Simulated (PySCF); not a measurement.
**C₅H₈FN₂ (charge +1): density, localisation and related maps**

The calculation's input:

```
{"job": {"kind": "uv", "xc": "PBE0", "basis": "def2-SVPD", "nstates": 6, "ntriplets": 2}, "charge": 1, "multiplicity": 1}
C     -2.103556    -0.322241     0.525794
C     -1.231408    -0.204697    -0.719191
N      0.153618     0.043788    -0.356716
C      0.740654     1.224736    -0.178704
N      2.000853     1.033909     0.199790
C      2.253375    -0.303442     0.278050
C      1.084363    -0.916479    -0.069614
F      0.781562    -2.182639    -0.161809
H     -1.780863    -1.150772     1.150653
H     -3.128721    -0.508468     0.221054
H     -2.081294     0.593926     1.110215
H     -1.569286     0.618913    -1.349634
H     -1.268109    -1.134809    -1.290520
H      0.265417     2.175963    -0.327023
H      2.676532     1.762308     0.397021
H      3.199265    -0.721053     0.559222
```

Command:

```sh
OMP_NUM_THREADS=1 python probes_run.py task.json out
```

Geometry: GFN2-xTB.

Level of theory: PBE0/def2-SVPD, SCF density, gas phase (PySCF).

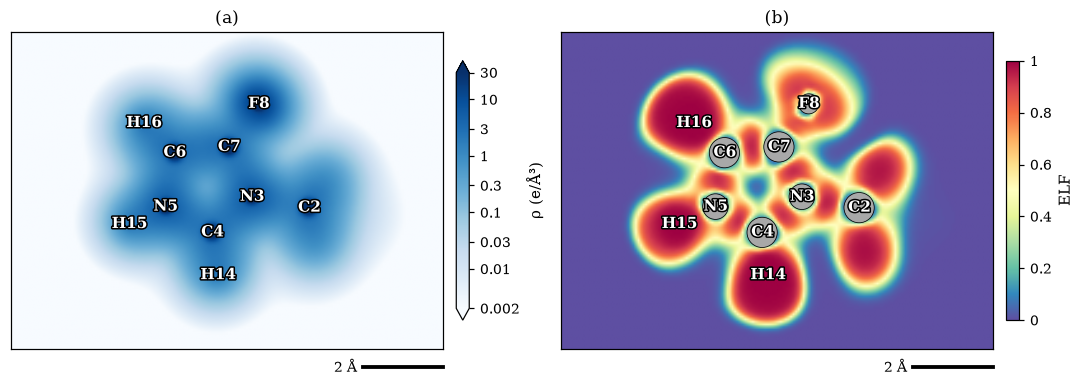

Figure 1. (a) electron density; (b) electron localisation function on the plane of atoms C7, C6 and H16. Grey discs cover the atomic cores in the ELF map.

Read the bonding off the picture.

- The plane passes through C, N, F and H nuclei.
- C–F (1.31 Å): ρ at the midpoint is about 2.5 e/Å³; the ELF peaks at about 0.85 between the atoms: a shared but strongly polarised pair.
- C–N (1.33 Å): ρ is about 2.5 e/Å³ halfway; the ELF peaks at about 0.95 between the atoms (localised, covalent bonding).
- C–C (1.37 Å): the density is about 2.2 e/Å³ at the midpoint; the ELF peaks at about 0.95 between the atoms; a covalent bond.
- N–H (1.01 Å): ρ at the midpoint is about 3 e/Å³; the ELF climbs to about 1 towards the hydrogen, as it does in any bond to H (an ordinary covalent bond to hydrogen).
- C–N (1.45 Å): ρ at the midpoint is about 1.9 e/Å³, with its minimum of 1.7 e/Å³ about 0.5 Å from C; the ELF peaks at about 0.95 between the atoms: localised, covalent bonding.
- The ELF also peaks beside F8, away from the bonds: lone-pair regions.

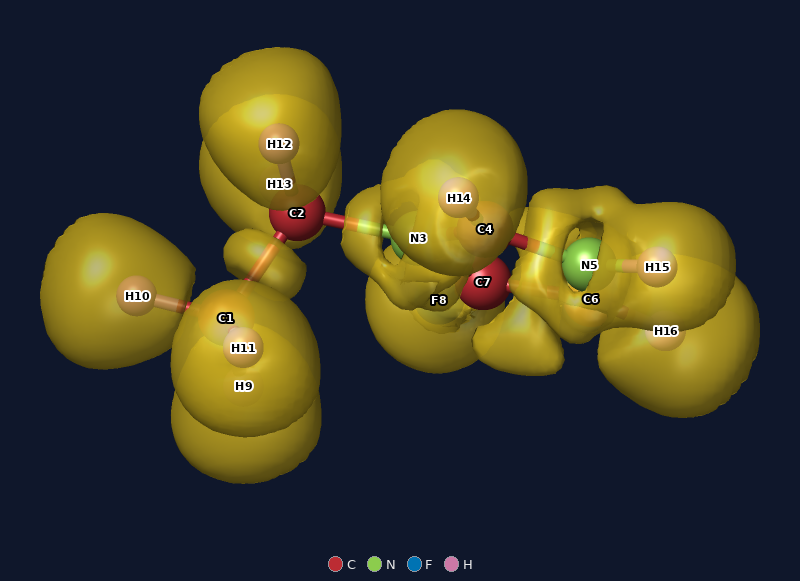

Figure 2. Isosurface of the ELF at 0.75 (yellow), seen from one side. Only the valence region is drawn (cores and ρ < 0.01 e/Å³ removed).

Where are the electrons localised?

The ELF exceeds this value in two regions between bonded C–C atoms (shared pairs), eight regions around hydrogen nuclei, one region on F in which the atom's valence shell and bonds are merged and one region on N in which the atom's valence shell and bonds are merged.

Timing: a run of the TDDFT PBE0/def2-SVPD calculation behind this (16 atoms in its input) took 1.8 min (wall time) on one thread of Intel Xeon at 2.5 GHz, with a peak memory of 0.88 GiB. The host was shared with other jobs, which can slow a run.
